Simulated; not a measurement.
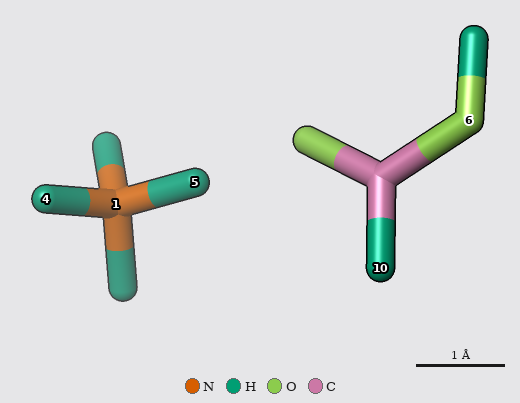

This is the input geometry for a relaxation of CH$_{6}$NO$_{2}$ (charge +1) (coarse preliminary run). Style: stick. Shown at a tilt.

Theory: RKS PBE-D4/def2-SVP.

Input
```yaml
crystal:
  periodic: [false, false, false]
  atoms:
    - {symbol: N, position_ang: [0.142300, -0.032700, -1.962700]}
    - {symbol: H, position_ang: [1.100300, 0.130300, -2.286800]}
    - {symbol: H, position_ang: [-0.164300, -0.962600, -2.255900]}
    - {symbol: H, position_ang: [-0.479400, 0.677100, -2.358600]}
    - {symbol: H, position_ang: [0.127000, 0.032100, -0.881000]}
    - {symbol: O, position_ang: [-0.042900, 0.145900, 2.863700]}
    - {symbol: C, position_ang: [-0.378900, -0.135300, 1.655400]}
    - {symbol: O, position_ang: [0.233000, 0.187900, 0.655300]}
    - {symbol: H, position_ang: [0.777000, 0.667700, 2.950900]}
    - {symbol: H, position_ang: [-1.314000, -0.710500, 1.619700]}
basis:
  gaussian: {orbitals: def2-SVP}
total_charge: 1
hamiltonian: {xc: pbe, dispersion: d4}
relax: {f_tol: 0.03, max_steps: 250}
```

Command:
```bash
dft run in.yaml --threads 4 --pin off --events-out ev --progress --plain --max-ram 9574MiB
```

Question: Where does the relaxation end?

Answer: The energy falls by 0.070 eV in 4 accepted moves (5 points after the start). Largest force component: 1.6 eV/Å at the start, 0.024 eV/Å at the end. The line search rejected the trial step at point 2 of the run, counted from 0. The largest move after the best rigid fit is that of H9, 0.061 Å. By element the largest moves are H 0.061 Å, O 0.046 Å, N 0.024 Å, C 0.016 Å. Some distances before and after: O6–C7 1.285 → 1.311 Å, N1–H5 1.084 → 1.108 Å, C7–O8 1.216 → 1.234 Å, C7–H10 1.098 → 1.115 Å. Bond angles that change, for instance: C7–O6–H9 114.9° → 109.7°.

The structure at the end:

```xyz
10

N     0.1382   -0.0362   -1.9391
H     1.1008    0.1421   -2.2731
H    -0.1589   -0.9694   -2.2701
H    -0.4892    0.6777   -2.3464
H     0.1193    0.0183   -0.8329
O    -0.0530    0.1440    2.8782
C    -0.3834   -0.1331    1.6405
O     0.2762    0.2045    0.6540
H     0.7855    0.6651    2.8906
H    -1.3352   -0.7131    1.5982
```

After the run, drawn alike:

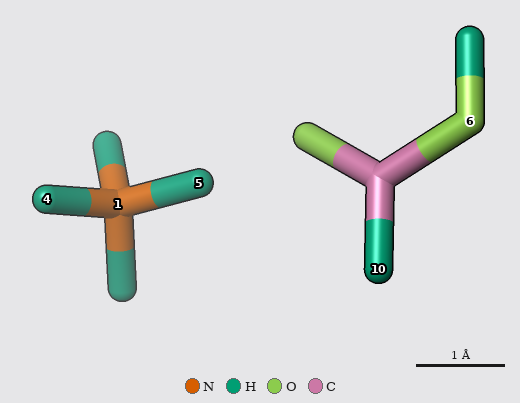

The run behind this (10 atoms in its input) took 4.2 s on 4 threads of AMD EPYC 7R43. The host was shared, and the program was a development build.
